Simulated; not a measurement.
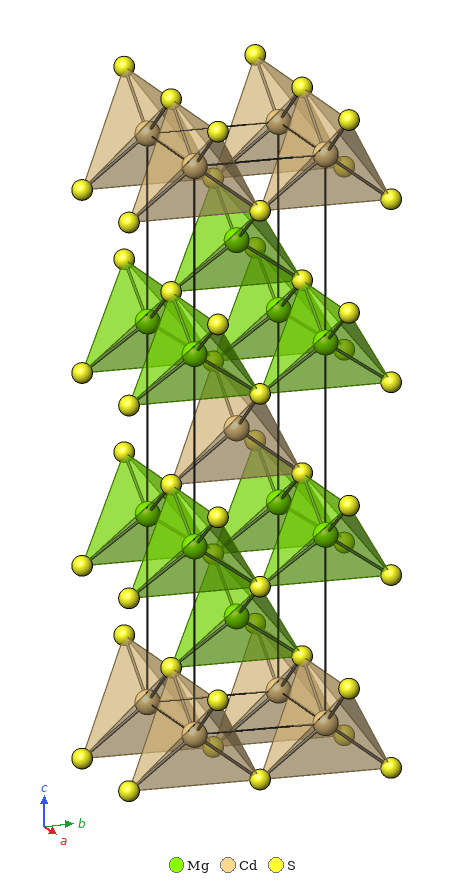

An orthographic polyhedral view of the structure, slightly off an axis. The outline marks the conventional unit cell. Some neighbours outside the box are added.

Mg$_{2}$CdS$_{3}$, space group I-4m2 (No. 119), a = 4.090 Å, b = 4.090 Å, c = 17.249 Å, α = 90.00°, β = 90.00°, γ = 90.00°. The model was built from a structure type filled with these elements by a generator (whether the compound takes this form wasn't checked). Earlier steps of the study, as a rule a relaxation of our own, may have changed the cell and positions, so they can lie some per cent off the listed ones. It went into a calculation with the program.

This one geometry was computed with an electronic-structure code (DFT, plane waves, PAW) at three levels of theory: r2SCAN, PBE and HSE06.

### How does the band gap change with the level of theory?

PBE: a gap of 2.38 eV, direct; r2SCAN: a gap of 2.92 eV, direct; HSE06: a gap of 3.41 eV, direct.

### Collect the results in a table.

| level | cutoff (eV) | k-mesh of the run's cell | gap (eV) | pressure (GPa) |
| --- | --- | --- | --- | --- |
| r2SCAN | 500 | 10×10×10 | 2.92 | -1.2 |
| PBE | 420 | 10×10×10 | 2.38 | 0.0 |
| HSE06 | 420 | 6×6×6 | 3.41 | -1.1 |

Gaps are taken on the k-mesh, the band path or extra points of each run.

Wall times with 6 atoms in the input: PBE single point, 81 s; r2SCAN single point, 2.2 min; HSE06 single point, 18 min. They ran on 4 threads of Arm Neoverse V2. Launch command: `dft run input.yaml --threads 4 --pin off --max-ram 8192MiB --backend cpu --events-out ev --progress --plain --runs-dir out`. This isn't a like-for-like benchmark. The hosts were shared, and the program was a development build.
